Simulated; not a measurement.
**TaSi2N4 bilayer (AB) in a perpendicular field**

What dipole does a perpendicular field induce in the TaSi2N4 bilayer (AB)? A positive field points along +c.

Main program and level: unnamed code; plane-wave DFT, PBE-D3(BJ), built-in PAW, in the first sound run; inputs show where later runs differ.

## (1) Starting point

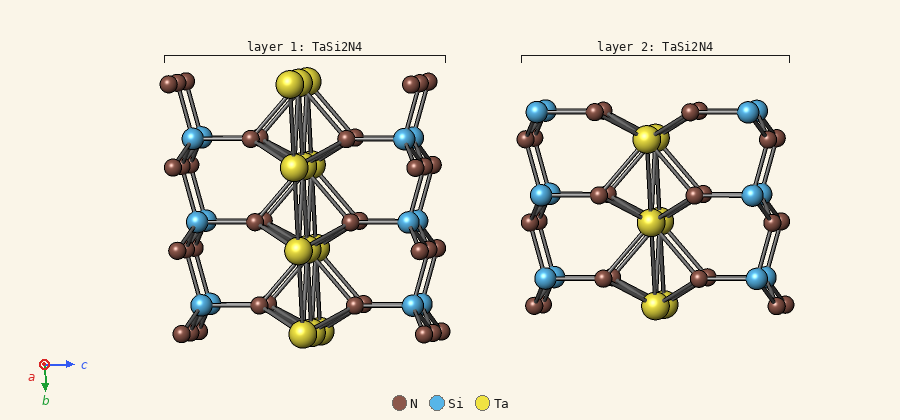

The starting structure, seen from the side, with the c axis across the page (nitrogen brown, silicon blue, tantalum yellow). 2×3×1 cells are drawn. Bonds to atoms that aren't drawn are left out. Some periodic images of atoms are drawn too.

The cell holds 14 atoms: 8 N, 4 Si and 2 Ta. Its edges and angles: a = 2.920 Å, b = 2.920 Å, c = 66.755 Å, α = 90.0°, β = 90.0°, γ = 120.0°. Regions: layer 1: TaSi2N4, 7 atoms (4 N, 2 Si and 1 Ta); layer 2: TaSi2N4, 7 atoms (4 N, 2 Si and 1 Ta). Vacuum lies along c.

As a file:

```xyz
14
Lattice="2.9200 0.0000 0.0000 -1.4600 2.5288 0.0000 0.0000 0.0000 66.7553" Properties=species:S:1:pos:R:3
N     0.0000    0.0000   24.4500
Si    0.0000    1.6859   24.9194
N     0.0000    1.6859   26.6694
Ta    0.0000    0.0000   28.1138
N     0.0000    1.6859   29.5582
Si    0.0000    1.6859   31.3082
N     0.0000    0.0000   31.7776
N     0.0000    1.6859   34.9776
Si    1.4600    0.8429   35.4471
N     1.4600    0.8429   37.1971
Ta    0.0000    1.6859   38.6415
N     1.4600    0.8429   40.0859
Si    1.4600    0.8429   41.8359
N     0.0000    1.6859   42.3053
```

## (2) Relaxation

The starting cell is a guess, so the in-plane lattice and the atoms are relaxed first, with the slab cut off from its images along the normal.

input.yaml reads:

```yaml
crystal:
  lattice:
    - [2.92, 0.0, 0.0]
    - [-1.46, 2.5287941791, 0.0]
    - [0.0, 0.0, 66.7552949306]
  atoms:
    - { symbol: "N", position: [0.0, 0.0, 0.3662630811] }
    - { symbol: Si, position: [0.3333333333, 0.6666666667, 0.3732952166] }
    - { symbol: "N", position: [0.3333333333, 0.6666666667, 0.3995103655] }
    - { symbol: Ta, position: [0.0, 0.0, 0.4211474724], spin: 1.0 }
    - { symbol: "N", position: [0.3333333333, 0.6666666667, 0.4427845793] }
    - { symbol: Si, position: [0.3333333333, 0.6666666667, 0.4689997283] }
    - { symbol: "N", position: [0.0, 0.0, 0.4760318638] }
    - { symbol: "N", position: [0.3333333333, 0.6666666667, 0.5239681362] }
    - { symbol: Si, position: [0.6666666667, 0.3333333333, 0.5310002717] }
    - { symbol: "N", position: [0.6666666667, 0.3333333333, 0.5572154207] }
    - { symbol: Ta, position: [0.3333333333, 0.6666666667, 0.5788525276], spin: -1.0 }
    - { symbol: "N", position: [0.6666666667, 0.3333333333, 0.6004896345] }
    - { symbol: Si, position: [0.6666666667, 0.3333333333, 0.6267047834] }
    - { symbol: "N", position: [0.3333333333, 0.6666666667, 0.6337369189] }
  periodic: [true, true, false]
magnetization:
  spin_polarized: true
kpoints:
  mp_grid: { grid: [12, 12, 1] }
hamiltonian:
  xc: pbe
  dispersion: d3bj
scf:
  occupations: { method: fermi_dirac, width: 0.05 }
  convergence: { dr2_threshold: 1.0e-09 }
relax:
  f_tol: 0.004
  max_steps: 90
  cell: {}
output:
  write_potential: true
  write_density: true
  volumetric_format: npy
```

On the command line:

```console
$ dft run input.yaml --threads 4 --pin off --max-ram 12288MiB --backend cpu --events-out ev --progress --plain --runs-dir out
```

Numbers of over 12 decimals in the logs are rounded to 6 here.

The program printed:

```text
Warning: relax.cell: scf.convergence.dr2_threshold = 1e-9 eV is looser than the 1.80431563947e-10 eV advised for a relaxation that steers and ends on the stress (1e-10 eV for each atom of the cell: 14, times the square of relax.cell.stress_2d_tol = 0.05 N/m over 27.9 Å (the atoms' height at the walk's start and 5 Å past either face), 1.795e-2 GPa, over a crystal's default 0.05). What an SCF threshold leaves in a stress goes as its square root, and in the free energy as the threshold itself, and one threshold admits the most on a small cell: [figures from the program's tests cut] Set scf.convergence.dr2_threshold to 1.80431563947e-10 eV or tighter. [rest of the remark cut]
Engine: dft, x86_64-unknown-linux-gnu
Pseudopotentials: kind: paw
Pseudopotential: N, paw, valence charge 5, recommended cutoff 420 eV (normal), N.paw
Pseudopotential: Si, paw, valence charge 4, recommended cutoff 420 eV (normal), Si.paw
Pseudopotential: Ta, paw, valence charge 13, recommended cutoff 420 eV (normal), Ta.paw
Functional definition: PBE
  parameter kappa = 0.804
  parameter beta = 0.066725
  exchange = pbe_x(kappa = kappa, mu = beta*pi^2/3)
  correlation = pbe_c(beta = beta)
Crystal: 14 atoms, lattice volume = 492.926 Å³
Basis set: ecut = 420 eV, 9535 PW (Γ), exchange–correlation on 40×40×900 points (8 copies of the dense FFT grid, shifted against one another)
Bands: 56, of which v1, the nominal top of the filled ones, is band 41 counted from 1 (40 counted from 0)
Symmetry: 6 space group operations
Space group: P3m1 (ITA 156), of the structure as read, at distance tolerance 7.9e-5 Å
Magnetic group: BNS 156.49 (UNI 1279), of the structure as read, at distance tolerance 7.9e-5 Å
k-points: 19 of 144 (time reversal used)
Non-local potential: N, projectors of the file, l = 0: 2, l = 1: 2, l = 2: 1
Non-local potential: Si, projectors of the file, l = 0: 2, l = 1: 2, l = 2: 2
Non-local potential: Ta, projectors of the file, l = 0: 3, l = 1: 2, l = 2: 2, l = 3: 1
PAW form: soft (Blöchl's): semilocal exchange-correlation on the pseudo side does not see the compensation charge
PAW one-centre angular grid: N, 110 points (default); XC on 64 Gauss nodes
PAW one-centre angular grid: Si, 110 points (default); XC on 64 Gauss nodes
PAW one-centre angular grid: Ta, 590 points (default); XC on 64 Gauss nodes
Initial density: superposition of atomic densities (neutral atoms: chi_scale 0, normalization atom)
Starting moments: Σ|m| = 2 μB on 2 of 14 sites
Starting magnetic order: compensated ferrimagnet; no operation exchanges its spin sublattices
Initial wavefunctions: pseudopotential atomic-orbital guess
Functional: x = pbe(κ = 0.804, μ = 0.219515), c = pbe(β = 0.066725)
SCF iter   1: F=—  HF=-25510.460679 eV  |F-HF|=—  |Δ(HF+E_count)|=         —  Δρ=4.90e-2 (↑4.90e-2 ↓4.90e-2)  dr2=5.47e1  dr2_m=8.69e-2  M=0.000 μB ∫|m|=1.543 μB  β_m=0.30  ethr=3.10e-3  ⟨swp⟩=11.1  Hψ=15529  notcnv=0  defer=195
Mixer restart at iter 1: flushing history
preconditioner: auto → LDOS  [metal: Δε(μ)=0.045 eV  Ē_g=13.245 eV  σ=0.050 eV  W_gap=0.22  n_scr=42 (ndim 8)  ℏωp=13.6 eV  f_vac=0.676  D(μ)=2.44/eV (n_scr^D=20)]
spin=Collinear: LDOS preconditioning applied to the charge; magnetization (m = ρ↑ − ρ↓) channel mixes plain (no charge-response kernel on spin).
SCF iter   2: F=—  HF=-25497.419339 eV  |F-HF|=—  |Δ(HF+E_count)|=    1.30e1  Δρ=2.00e-2 (↑2.00e-2 ↓2.00e-2)  dr2=9.58e0  dr2_m=4.10e-2  M=0.001 μB ∫|m|=1.536 μB  β_m=0.39  ethr=3.10e-3  ⟨swp⟩=5.2  Hψ=6418  notcnv=0  defer=344
SCF iter   3: F=—  HF=-25495.380903 eV  |F-HF|=—  |Δ(HF+E_count)|=    2.04e0  Δρ=7.63e-3 (↑7.58e-3 ↓7.63e-3)  dr2=7.36e-1  dr2_m=1.05e-2  M=0.002 μB ∫|m|=1.496 μB  β_m=0.54  ethr=3.10e-3  ⟨swp⟩=3.6  Hψ=4981  notcnv=0  defer=340
SCF iter   4: F=—  HF=-25495.357302 eV  |F-HF|=—  |Δ(HF+E_count)|=   2.36e-2  Δρ=2.04e-3 (↑2.04e-3 ↓2.01e-3)  dr2=5.30e-2  dr2_m=1.84e-3  M=0.003 μB ∫|m|=1.472 μB  β_m=0.58  ethr=8.97e-4  ⟨swp⟩=2.8  Hψ=3952  notcnv=0  defer=340
SCF iter   5: F=—  HF=-25495.360603 eV  |F-HF|=—  |Δ(HF+E_count)|=         —  Δρ=6.36e-4 (↑6.27e-4 ↓6.36e-4)  dr2=2.73e-3  dr2_m=9.37e-4  M=0.005 μB ∫|m|=1.427 μB  β_m=0.58  ethr=6.47e-5  ⟨swp⟩=3.8  Hψ=5195  notcnv=0  defer=344
SCF iter   6: F=—  HF=-25495.361756 eV  |F-HF|=—  |Δ(HF+E_count)|=   1.15e-3  Δρ=3.59e-4 (↑3.51e-4 ↓3.59e-4)  dr2=6.45e-4  dr2_m=2.88e-4  M=0.005 μB ∫|m|=1.426 μB  β_m=0.79  ethr=3.33e-6  ⟨swp⟩=3.5  Hψ=4772  notcnv=0  defer=344
SCF iter   7: F=—  HF=-25495.362797 eV  |F-HF|=—  |Δ(HF+E_count)|=   1.04e-3  Δρ=1.20e-4 (↑1.20e-4 ↓1.19e-4)  dr2=2.88e-4  dr2_m=2.31e-5  M=0.005 μB ∫|m|=1.426 μB  β_m=0.71  ethr=7.86e-7  ⟨swp⟩=3.1  Hψ=4370  notcnv=0  defer=344
SCF iter   8: F=—  HF=-25495.362887 eV  |F-HF|=—  |Δ(HF+E_count)|=   8.98e-5  Δρ=4.20e-5 (↑4.20e-5 ↓4.00e-5)  dr2=1.12e-5  dr2_m=3.31e-6  M=0.005 μB ∫|m|=1.429 μB  β_m=0.85  ethr=3.51e-7  ⟨swp⟩=3.0  Hψ=4176  notcnv=0  defer=344
SCF iter   9: F=—  HF=-25495.362779 eV  |F-HF|=—  |Δ(HF+E_count)|=   1.08e-4  Δρ=2.09e-5 (↑2.09e-5 ↓1.84e-5)  dr2=3.00e-6  dr2_m=1.25e-6  M=0.005 μB ∫|m|=1.433 μB  β_m=0.91  ethr=1.36e-8  ⟨swp⟩=3.6  Hψ=5253  notcnv=0  defer=344
SCF iter  10: F=—  HF=-25495.362784 eV  |F-HF|=—  |Δ(HF+E_count)|=   5.26e-6  Δρ=1.37e-5 (↑1.37e-5 ↓1.25e-5)  dr2=1.30e-6  dr2_m=6.00e-7  M=0.004 μB ∫|m|=1.436 μB  β_m=0.95  ethr=3.66e-9  ⟨swp⟩=3.0  Hψ=4408  notcnv=0  defer=344
SCF iter  11: F=—  HF=-25495.362786 eV  |F-HF|=—  |Δ(HF+E_count)|=   2.01e-6  Δρ=9.15e-6 (↑9.15e-6 ↓8.89e-6)  dr2=9.28e-7  dr2_m=1.45e-7  M=0.004 μB ∫|m|=1.439 μB  β_m=0.84  ethr=1.59e-9  ⟨swp⟩=3.4  Hψ=4997  notcnv=0  defer=344
SCF iter  12: F=—  HF=-25495.362787 eV  |F-HF|=—  |Δ(HF+E_count)|=   2.40e-7  Δρ=2.89e-6 (↑2.89e-6 ↓2.65e-6)  dr2=9.71e-8  dr2_m=8.43e-9  M=0.004 μB ∫|m|=1.442 μB  β_m=0.84  ethr=1.13e-9  ⟨swp⟩=3.1  Hψ=4425  notcnv=0  defer=344
SCF iter  13: F=—  HF=-25495.362787 eV  |F-HF|=—  |Δ(HF+E_count)|=   2.16e-7  Δρ=1.34e-6 (↑1.34e-6 ↓1.31e-6)  dr2=2.10e-8  dr2_m=1.97e-9  M=0.004 μB ∫|m|=1.442 μB  β_m=0.78  ethr=1.18e-10  ⟨swp⟩=3.5  Hψ=4978  notcnv=0  defer=344
SCF iter  14: F=—  HF=-25495.362787 eV  |F-HF|=—  |Δ(HF+E_count)|=   1.06e-7  Δρ=3.78e-7 (↑3.78e-7 ↓3.46e-7)  dr2=7.63e-10  dr2_m=2.13e-10  M=0.004 μB ∫|m|=1.442 μB  β_m=0.84  ethr=2.56e-11  ⟨swp⟩=3.0  Hψ=4426  notcnv=0  defer=344
SCF iter  15: F=-25495.362787 eV  HF=-25495.362787 eV  |F-HF|=6.40e-9  |Δ(HF+E_count)|=   5.65e-8  Δρ=1.13e-7 (↑1.07e-7 ↓1.13e-7)  dr2=4.13e-10  dr2_m=1.75e-11  M=0.004 μB ∫|m|=1.442 μB  ethr=1.00e-12  ⟨swp⟩=9.1  Hψ=17994  notcnv=0
[...]
iter 4 met the thresholds in force, and the SCF goes on: an eigenvalue changes by 2.68 meV, over its tolerance of 0.05 meV (output.eigenvalues, Limitations)
SCF iter   4: F=-25496.945942 eV  HF=-25496.945941 eV  |F-HF|=6.89e-7  |Δ(HF+E_count)|=   1.13e-5  Δρ=8.92e-8 (↑8.92e-8 ↓8.75e-8)  dr2=1.81e-11  dr2_m=7.70e-13  M=0.035 μB ∫|m|=1.408 μB  β_m=0.63  ethr=1.00e-12  ⟨swp⟩=21.4  Hψ=22206  notcnv=0
iter 5 met the thresholds in force, and the SCF goes on: an eigenvalue changes by 0.16 meV, over its tolerance of 0.06 meV (output.eigenvalues, Limitations)
SCF iter   5: F=-25496.945942 eV  HF=-25496.945942 eV  |F-HF|=3.49e-9  |Δ(HF+E_count)|=   6.86e-7  Δρ=2.29e-8 (↑2.29e-8 ↓1.59e-8)  dr2=8.20e-11  dr2_m=4.85e-13  M=0.035 μB ∫|m|=1.408 μB  β_m=1.00  ethr=1.00e-12  ⟨swp⟩=12.9  Hψ=14404  notcnv=0
Mixer restart at iter 5: flushing history
SCF iter   6: F=-25496.945941 eV  HF=-25496.945942 eV  |F-HF|=6.56e-8  |Δ(HF+E_count)|=   4.50e-9  Δρ=2.48e-7 (↑2.40e-7 ↓2.48e-7)  dr2=6.69e-8  dr2_m=1.09e-10  M=0.035 μB ∫|m|=1.408 μB  β_m=1.00  ethr=1.00e-12  ⟨swp⟩=2.0  Hψ=2249  notcnv=0  κ⁻¹=1.0e0(r=1)
SCF iter   7: F=-25496.945942 eV  HF=-25496.945942 eV  |F-HF|=2.87e-10  |Δ(HF+E_count)|=  8.73e-10  Δρ=2.02e-8 (↑1.37e-8 ↓2.02e-8)  dr2=5.46e-11  dr2_m=3.47e-13  M=0.035 μB ∫|m|=1.408 μB  β_m=1.00  ethr=1.00e-12  ⟨swp⟩=2.0  Hψ=2192  notcnv=0  κ⁻¹=9.1e-5(r=2)
SCF iter   8: F=-25496.945942 eV  HF=-25496.945942 eV  |F-HF|=6.04e-10  |Δ(HF+E_count)|=  5.09e-11  Δρ=2.43e-8 (↑2.43e-8 ↓1.53e-8)  dr2=2.37e-10  dr2_m=5.29e-13  M=0.035 μB ∫|m|=1.408 μB  ethr=1.00e-12  ⟨swp⟩=10.1  Hψ=14053  notcnv=0
SCF 11 converged in 8 iterations: F = -25496.945942 eV  dr2 = 2.37e-10
relax step  11: F+E_penalty+E_count = -25496.94594156 eV  Δ(F+E_penalty+E_count) = -2.698e-4 eV  max|allowed force component| = 3.363e-3 eV/Å  Δτ_max = 0.0000 Å  P = -0.016 N/m  Ω = 503.279 Å³  fix = [c, alpha, beta]  reactions: c -0.000 N/m  stress off target by 1.64e-2 N/m on what of the cell is left free  SCF on the basis re-selected at this cell (its energy is not comparable with the rows above)  (8 SCF iters)
basis re-selected at this cell: Δ(F+E_penalty+E_count) = -2.698e-4 eV, ΔP = +0.003 N/m vs the last step (what re-selecting the basis moved, of the pressure what is left beyond the Pulay correction that the steps carried, after the strain that the cell walked since its last selection, with what the two solves' SCF thresholds leave and, on support functions, any second-order correction that the steps lacked; it is no m [...]
WARN: The output density's exchange-correlation potential varies sharply where the density is thin. Do not read a vacuum level from v_tot or v_xc, or from such a field of the output density. On a cell that repeats whose density bears no net charge and no dipole along the vacuum's axis use v_es (v_loc + v_h of the components); under efield.dipole_correction with no amplitude use v_es + v_field, which holds any externa [...]
SCF converged after 8 iterations
an eigenvalue changed by more than its tolerance at an iteration that met the thresholds in force, so the SCF went on 2 times, its first undamped step at iteration 5: the last check found none over its tolerance
Magnetization: 0.0351 μB (41.0175 up, 40.9825 down)
Absolute magnetization: 1.4093 μB (∫|ρ↑−ρ↓|, with the PAW one-centre terms)
Spin contamination: 0.5890 ħ² per cell (⟨S²⟩ above its minimum at these occupations)
Per-site moments (μB) at R_I (Å): [(0.00770928, 0.732795), (0.00277431, 0.721548), (0.011338, 0.721548), (0.240199, 0.872884), (0.011906, 0.721948), (0.0027777, 0.721948), (0.00793301, 0.731582), (-0.00650188, 0.732755), (-0.00262021, 0.720306), (-0.010665, 0.720306), (-0.228722, 0.873296), (-0.011301, 0.721632), (-0.00265516, 0.721632), (-0.00747156, 0.732808)]
Free energy (F): -25496.945942 eV
Harris-Foulkes:  -25496.945942 eV  (|F-HF|=6.04e-10)
Internal energy: -25496.911306 eV  (E = F + TS)
E sigma→0 (E₀):  -25496.928624 eV
Entropy (-TS):   -0.034635 eV (-2.474 meV/atom)
Fermi energy:    -5.314672 eV
--- Per-component energies (eV) ---
  E_band       = -1620.321694
  E_kinetic    = 1981.899945
  E_local      = -843221.957580  (includes V_loc(G=0)·N_el)
  E_nonlocal   = 489.277658
  E_hartree    = 420372.667125
  E_xc         = -1149.632041
  E_vxc        = -1221.433410  (∫ρ·V_xc dr)
  E_paw        = -19866.296014  (= ΣΔE_a)
  E_vpaw       = -393.445127  (= ΣTr[D̂ρ^β])
  E_aug_tail   = 0.001242  (compensation charges beyond the density's cutoff)
  E_ewald      = 415901.023518
  E_disp       = -3.895161  (pairwise vdW)
  E_smearing   = -0.034635  (= −TS)
  E_closure    = -0.000000  (closes the sum)
  Σ components = -25496.945942   (vs F -25496.945942, Δ=0.00e0)
--- Forces (eV/Å), atoms counted from 1 ---
  atom   1  N      0.00000000    -0.00000000    -0.00024731
  atom   2  Si    -0.00000000     0.00000000     0.00227213
  atom   3  N     -0.00000000    -0.00000000    -0.00336317
  atom   4  Ta    -0.00000000    -0.00000000     0.00058059
  atom   5  N      0.00000000    -0.00000000     0.00332792
  atom   6  Si     0.00000000     0.00000000    -0.00267931
  atom   7  N      0.00000000    -0.00000000     0.00023961
  atom   8  N      0.00000000     0.00000000    -0.00033642
  atom   9  Si     0.00000000     0.00000000     0.00237520
  atom  10  N      0.00000000    -0.00000000    -0.00296264
  atom  11  Ta     0.00000000    -0.00000000    -0.00029756
  atom  12  N      0.00000000    -0.00000000     0.00331187
  atom  13  Si    -0.00000000     0.00000000    -0.00235410
  atom  14  N     -0.00000000    -0.00000000     0.00013308
  max |Σ_I F_I| component: 9.30e-8 eV/Å
--- 2D stress c σ (N/m, compression-positive) ---
       -0.016440       0.000000       0.000000
        0.000000      -0.016440      -0.000000
        0.000000      -0.000000      -0.000000
  P = ½ c Tr σ = -0.0164 N/m
--- Band table (eV; the first three rows and the last of 38) ---
  k-point 0 ↑: bands = [... 37 lower, -7.4638, -7.4638, -7.2696, -4.7722, -4.2445, -1.6931, -1.6881, -1.6881, ... 11 higher]
  k-point 1 ↑: bands = [... 37 lower, -7.5971, -7.4510, -7.2174, -4.8442, -4.2867, -2.1133, -1.9088, -1.6611, ... 11 higher]
  k-point 2 ↑: bands = [... 37 lower, -7.9038, -7.5297, -7.2762, -5.2607, -4.6517, -2.1372, -1.9113, -1.5558, ... 11 higher]
  k-point 18 ↓: bands = [... 37 lower, -7.4602, -6.7221, -6.6709, -5.1728, -4.5000, -2.2027, -1.6318, -1.3237, ... 11 higher]
  the weakly bound empty levels are not read free of the cell's end (no_gap_told)
--- Relaxed structure (9 steps of the walk, 9 accepted, 2 SCFs on fresh bases) ---
  F+E_penalty+E_count = -25496.94594156 eV   max|allowed force component| = 3.363e-3 eV/Å   (the final SCF, on the basis selected at the relaxed cell)
  cell:  # Å, volume = 503.2790 Å³
    - [2.950504, 1.1288847131721357e-18, 0]
    - [-1.475252, 2.555212, 0]
    - [0, 0, 66.7552949306]
  atoms:
    - { symbol: N, position: [-9.69871003508584e-18, 1.982541115413604e-17, 0.373344] }
    - { symbol: Si, position: [0.333333, 0.666667, 0.380894] }
    - { symbol: N, position: [0.333333, 0.666667, 0.407097] }
    - { symbol: Ta, position: [-1.9395515942060792e-17, 1.982541115413604e-17, 0.425936] }
    - { symbol: N, position: [0.333333, 0.666667, 0.444741] }
    - { symbol: Si, position: [0.333333, 0.666667, 0.470959] }
    - { symbol: N, position: [-2.983336596213737e-17, 1.982541115413599e-17, 0.478353] }
    - { symbol: N, position: [0.333333, 0.666667, 0.521542] }
    - { symbol: Si, position: [0.666667, 0.333333, 0.529087] }
    - { symbol: N, position: [0.666667, 0.333333, 0.555246] }
    - { symbol: Ta, position: [0.333333, 0.666667, 0.574086] }
    - { symbol: N, position: [0.666667, 0.333333, 0.592917] }
    - { symbol: Si, position: [0.666667, 0.333333, 0.619123] }
    - { symbol: N, position: [0.333333, 0.666667, 0.626675] }
```

The job ended after 6.7 min (4 threads of Intel Xeon Platinum 8488C (Sapphire Rapids), shared host; peak memory 1.6 GiB; 26 min of CPU time).

(Continued in part 2 of 5.)

[Logs are printed without paths, hosts, clocks, repeated set-up lines and the standing remarks that a program may print on its own settings, such as how far it seeks lower states.]

[Hosts, paths, dates, database ids (printed as entryN), source tags and the programs' standing remarks are cut or masked in the printed files.]

[Maps of the electrostatic potential energy from the program leave out the sawtooth potential of an applied field or a dipole correction, so their vacuum need not be flat; planar profiles and work functions include it.]
